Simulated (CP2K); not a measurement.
# PBE0/TZV2P-MOLOPT-PBE0-GTH (core potential) run of BClF2 (SMILES FB(F)Cl)

What is the vertical ionisation energy of BClF2 at PBE0/TZV2P-MOLOPT-PBE0-GTH (core potential)? 

The calculation is run with CP2K 2026.2.

2 further runs of the same task are left out: 2 set aside as unsound or not needed.

### Step 1. The molecule

The species is BClF2 (4 atoms), meant as a singlet with charge 0. SMILES: `FB(F)Cl`. Geometry: relaxed at PBE0-D4/def2-TZVP.

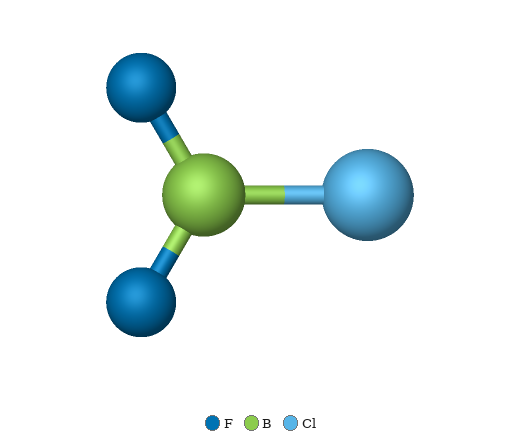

The structure, seen from a chosen angle (fluorine blue, boron green, chlorine blue).

### Step 2. A single-point energy at PBE0/TZV2P-MOLOPT-PBE0-GTH (core potential)

The input, calc.inp:

```
&global
   project calc
   run_type ENERGY
   print_level MEDIUM
&end global

&force_eval
   method QS
   &dft
      basis_set_file_name BASIS_MOLOPT_UZH
      basis_set_file_name BASIS_ADMM_UZH
      potential_file_name POTENTIAL_UZH
      charge 0
      multiplicity 1
      &qs
         method GPW
         eps_default 1.0E-10
      &end qs
      &mgrid
         cutoff 400
         rel_cutoff 50
         ngrids 4
      &end mgrid
      ! cluster boundary conditions
      &poisson
         periodic NONE
         poisson_solver MULTIPOLE
      &end poisson
      &scf
         scf_guess ATOMIC
         eps_scf 1.0E-06
         max_scf 100
         added_mos 3
         &diagonalization
            algorithm STANDARD
         &end diagonalization
         &mixing
            method DIRECT_P_MIXING
            alpha 0.4
         &end mixing
      &end scf
      &xc
         &xc_functional
            &pbe
               scale_x 0.75
               scale_c 1.0
            &end pbe
         &end xc_functional
         &hf
            fraction 0.25
            &screening
               eps_schwarz 1.0E-09
               screen_on_initial_p F
            &end screening
            &interaction_potential
               potential_type COULOMB
            &end interaction_potential
            &memory
               max_memory 1050
            &end memory
         &end hf
      &end xc
      &auxiliary_density_matrix_method
         admm_type ADMMS
         exch_correction_func PBEX
      &end auxiliary_density_matrix_method
      ! extra output
      &print
         &moments
            periodic F
            reference COM
            max_moment 1
         &end moments
         &mo ON
            energies T
            occupation_numbers T
            ndigits 6
            &each
               qs_scf 0
            &end each
            add_last NUMERIC
         &end mo
         &hirshfeld OFF
         &end hirshfeld
      &end print
   &end dft
   &subsys
      &cell
         abc [angstrom] 9.3 9.1 8.5
         periodic NONE
      &end cell
      &coord
         F     -0.173700    -1.254300    -0.546300
         B     -0.067100    -0.041300    -0.062000
         F     -1.011600     0.830100    -0.317700
         Cl     1.307900     0.405300     0.905700
      &end coord
      &topology
         &center_coordinates
         &end center_coordinates
      &end topology
      &kind F
         basis_set ORB TZV2P-MOLOPT-PBE0-GTH-q7
         basis_set AUX_FIT admm-tzp-q7
         potential GTH-PBE0-q7
      &end kind
      &kind B
         basis_set ORB TZV2P-MOLOPT-PBE0-GTH-q3
         basis_set AUX_FIT admm-tzp-q3
         potential GTH-PBE0-q3
      &end kind
      &kind Cl
         basis_set ORB TZV2P-MOLOPT-PBE0-GTH-q7
         basis_set AUX_FIT admm-tzp-q7
         potential GTH-PBE0-q7
      &end kind
   &end subsys
&end force_eval
```

Command:

```
$ OMP_NUM_THREADS=1 cp2k.psmp -i calc.inp > calc.out 2>&1
```

Log:

```text
CP2K| version string:                                       CP2K version 2026.2
[...]
 GLOBAL| Method name                                                        CP2K
[...]
 GLOBAL| Run type                                                         ENERGY
[...]
 DFT| Spin restricted Kohn-Sham (RKS) calculation                            RKS
 DFT| Multiplicity                                                             1
[...]
 DFT| Charge                                                                   0
[...]
 FUNCTIONAL| PBE:
 QS| Method:                                                                 GPW
[...]
 QS| Density cutoff [a.u.]:                                                200.0
[...]
 QS| Relative density cutoff [a.u.]:                                        25.0
[...]
                             - Atoms:                                          4
[...]
                             - Spherical basis functions:                    116
[...]
 Number of electrons:                                                         24
[...]
     1 P_Mix/Diag. 0.40E+00   10.0     3.42739603       -64.4407285170 -6.44E+01
[...]
    16 DIIS/Diag.  0.37E-06    5.0     0.00000011       -66.3634652022 -1.95E-12
  *** SCF run converged in    16 steps ***
[...]
  Overlap energy of the core charge distribution:               0.00000085536100
  Self energy of the core charge distribution:               -170.98941063213104
  Core Hamiltonian energy:                                     46.18360448972535
  Hartree energy:                                              71.74192948726180
  Exchange-correlation energy:                                -10.21836218649741
  Hartree-Fock Exchange energy:                                -3.08122721587486
  Total energy:                                               -66.36346520215515
[...]
                     Mulliken Population Analysis
 #  Atom  Element  Kind  Atomic population                           Net charge
       1     F        1          7.253915                             -0.253915
       2     B        2          2.286418                              0.713582
       3     F        1          7.254227                             -0.254227
       4     Cl       3          7.205441                             -0.205441
 # Total charge                             24.000000                 -0.000000
[...]
  Dipole moment [Debye]
    X=  0.2204602E+00 Y=  0.7134783E-01 Z=  0.1504371E+00  Total=      0.2762690
 ENERGY| Total FORCE_EVAL ( QS ) energy [hartree]            -66.363465202155155
[...]
```

Wall time 1.8 min (1 thread of AMD EPYC (Zen 3), shared host); peak memory 0.83 GiB.

### Step 3. The doublet cation at the same level

The input, molecule.xyz:

```xyz
4

F     -0.173700    -1.254300    -0.546300
B     -0.067100    -0.041300    -0.062000
F     -1.011600     0.830100    -0.317700
Cl     1.307900     0.405300     0.905700
```

The input, run.inp:

```
&GLOBAL
  PROJECT run
  RUN_TYPE ENERGY
  PRINT_LEVEL MEDIUM
&END GLOBAL

&FORCE_EVAL
  METHOD Quickstep
  &DFT
    BASIS_SET_FILE_NAME BASIS_MOLOPT_UZH
    BASIS_SET_FILE_NAME BASIS_ADMM_UZH
    POTENTIAL_FILE_NAME POTENTIAL_UZH
    CHARGE 1
    MULTIPLICITY 2
    UKS T
    &QS
      METHOD GPW
      EPS_DEFAULT 1.0E-10
    &END QS
    &MGRID
      CUTOFF 400
      REL_CUTOFF 50
      NGRIDS 4
    &END MGRID
    &POISSON
      PERIODIC NONE
      POISSON_SOLVER MULTIPOLE
    &END POISSON
    &SCF
      SCF_GUESS ATOMIC
      EPS_SCF 1.0E-06
      MAX_SCF 30
      &OT
        MINIMIZER DIIS
        PRECONDITIONER FULL_ALL
      &END OT
      &OUTER_SCF
        EPS_SCF 1.0E-06
        MAX_SCF 8
      &END OUTER_SCF
    &END SCF
    &XC
      &XC_FUNCTIONAL
        &PBE
          SCALE_X 0.75
          SCALE_C 1.0
        &END PBE
      &END XC_FUNCTIONAL
      &HF
        FRACTION 0.25
        &SCREENING
          EPS_SCHWARZ 1.0E-09
        &END SCREENING
        &MEMORY
          MAX_MEMORY 1050
        &END MEMORY
      &END HF
    &END XC
    &AUXILIARY_DENSITY_MATRIX_METHOD
      ADMM_TYPE ADMMS
      EXCH_CORRECTION_FUNC PBEX
    &END AUXILIARY_DENSITY_MATRIX_METHOD
    &PRINT
      &MOMENTS
        PERIODIC F
        REFERENCE COM
        MAX_MOMENT 1
      &END MOMENTS
      &MO_CUBES
        NLUMO 1
        NHOMO -1
        WRITE_CUBE F
      &END MO_CUBES
      &HIRSHFELD OFF
      &END HIRSHFELD
    &END PRINT
  &END DFT
  &SUBSYS
    &CELL
      ABC 9.3 9.1 8.5
      PERIODIC NONE
    &END CELL
    &TOPOLOGY
      COORD_FILE_NAME molecule.xyz
      COORD_FILE_FORMAT XYZ
      &CENTER_COORDINATES
      &END CENTER_COORDINATES
    &END TOPOLOGY
    &KIND F
      BASIS_SET ORB TZV2P-MOLOPT-PBE0-GTH-q7
      BASIS_SET AUX_FIT admm-tzp-q7
      POTENTIAL GTH-PBE0-q7
    &END KIND
    &KIND B
      BASIS_SET ORB TZV2P-MOLOPT-PBE0-GTH-q3
      BASIS_SET AUX_FIT admm-tzp-q3
      POTENTIAL GTH-PBE0-q3
    &END KIND
    &KIND Cl
      BASIS_SET ORB TZV2P-MOLOPT-PBE0-GTH-q7
      BASIS_SET AUX_FIT admm-tzp-q7
      POTENTIAL GTH-PBE0-q7
    &END KIND
  &END SUBSYS
&END FORCE_EVAL
```

Command:

```
$ OMP_NUM_THREADS=1 cp2k.psmp -i run.inp > run.out 2>&1
```

Log:

```text
CP2K| version string:                                       CP2K version 2026.2
[...]
 GLOBAL| Method name                                                        CP2K
[...]
 GLOBAL| Run type                                                         ENERGY
[...]
 DFT| Spin unrestricted (spin-polarized) Kohn-Sham calculation               UKS
 DFT| Multiplicity                                                             2
[...]
 DFT| Charge                                                                   1
[...]
 FUNCTIONAL| PBE:
 QS| Method:                                                                 GPW
[...]
 QS| Density cutoff [a.u.]:                                                200.0
[...]
 QS| Relative density cutoff [a.u.]:                                        25.0
[...]
                             - Atoms:                                          4
[...]
                             - Spherical basis functions:                    116
[...]
 Number of electrons:                                                         12
[...]
     1 OT DIIS     0.15E+00   20.0     0.05091100       -64.1356522728 -6.41E+01
[...]
    12 OT DIIS     0.15E+00   16.5     0.00000082       -65.8950206133 -4.34E-09
  *** SCF run converged in    12 steps ***
[...]
  Overlap energy of the core charge distribution:               0.00000085536100
  Self energy of the core charge distribution:               -170.98941063213104
  Core Hamiltonian energy:                                     45.73517909159472
  Hartree energy:                                              72.28922062500871
  Exchange-correlation energy:                                 -9.93574931607122
  Hartree-Fock Exchange energy:                                -2.99426123704105
  Total energy:                                               -65.89502061327886
[...]
                     Mulliken Population Analysis
 #  Atom  Element  Kind  Atomic population (alpha,beta) Net charge  Spin moment
       1     F        1         3.594379     3.534787    -0.129166     0.059592
       2     B        2         1.130558     1.151105     0.718337    -0.020547
       3     F        1         3.594351     3.535051    -0.129401     0.059300
       4     Cl       3         3.680712     2.779058     0.540230     0.901654
 # Total charge and spin       12.000000    11.000000     1.000000     1.000000
[...]
  Dipole moment [Debye]
    X=  0.2968999E+01 Y=  0.9658684E+00 Z=  0.2091940E+01  Total=      3.7582008
[...]
 WARNING : did not converge in ot_eigensolver
 number of iterations          299  exceeded maximum
 current gradient / target gradient   1.5973076243539606E-005  /    1.0000000000000001E-005
[...]
 HOMO - LUMO gap [eV] :    3.454984
 ENERGY| Total FORCE_EVAL ( QS ) energy [hartree]            -65.895020613278859
[...]
```

Run time: 12 min. Hardware: 1 thread of AMD EPYC (Zen 3), shared host; peak memory 1.1 GiB.

### Step 4. What came out

Level: PBE0/TZV2P-MOLOPT-PBE0-GTH (core potential).

| quantity | value |
| --- | --- |
| singlet BClF2: total energy | -66.36347 Eh |
| singlet BClF2: dipole moment | 0.28 D |
| singlet BClF2: HOMO energy | -9.92 eV |
| singlet BClF2: LUMO energy | -0.16 eV |
| singlet BClF2: HOMO–LUMO gap | 9.76 eV |
| doublet cation: total energy | -65.89502 Eh |
| doublet cation: HOMO energy (highest over α and β) | -18.92 eV |
| doublet cation: LUMO energy (lowest over α and β) | -15.47 eV |
| doublet cation: ⟨S²⟩ | 0.755 |
| vertical ionisation energy (to the doublet cation) | 12.747 eV |

In words: The vertical ionisation energy comes to 12.75 eV (1230 kJ/mol). −ε(HOMO) before ionisation, 9.92 eV, is 2.82 eV below this ionisation energy.
